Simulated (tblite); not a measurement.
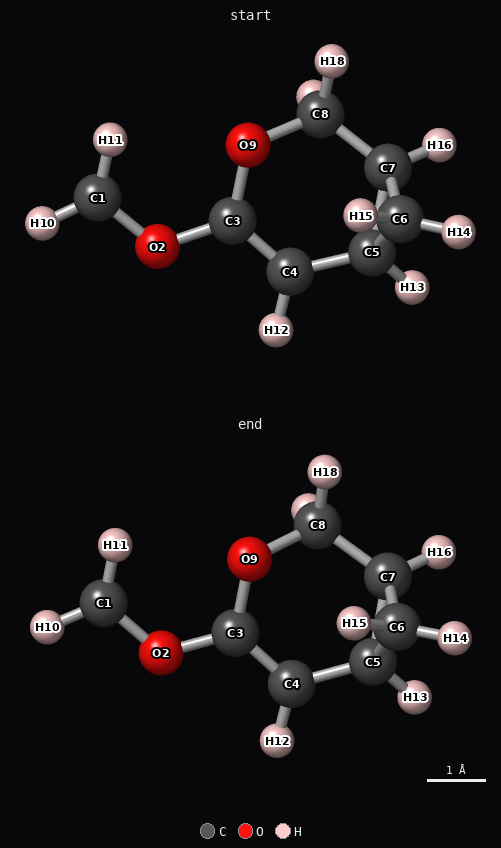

The structure of C₇H₉O₂ (multiplicity 2) before (top) and after (bottom) a relaxation, at one scale.

A ball-and-stick model, seen face on.

The calculation used GFN2-xTB geometry optimisation, gas phase in tblite 0.8.0. 

**Describe what moved and what it gained.**

The largest moves after the best rigid fit, 0.13 Å, are those of H atoms. Largest moves by element: H 0.13 Å, C 0.12 Å, O 0.11 Å. Some distances before and after: C–O 1.382 → 1.335 Å, C–O 1.369 → 1.347 Å, C–O 1.437 → 1.417 Å, C–O 1.389 → 1.370 Å. Bond angles that change, for instance: O–C–O 120.8° → 116.1°, C–C–C 123.3° → 119.7°, C–C–C 122.6° → 119.4°. Over 51 geometry steps the energy falls by 4.03 kcal/mol. The run took 0.26 s on 1 thread of Arm Neoverse V2, on a shared host.
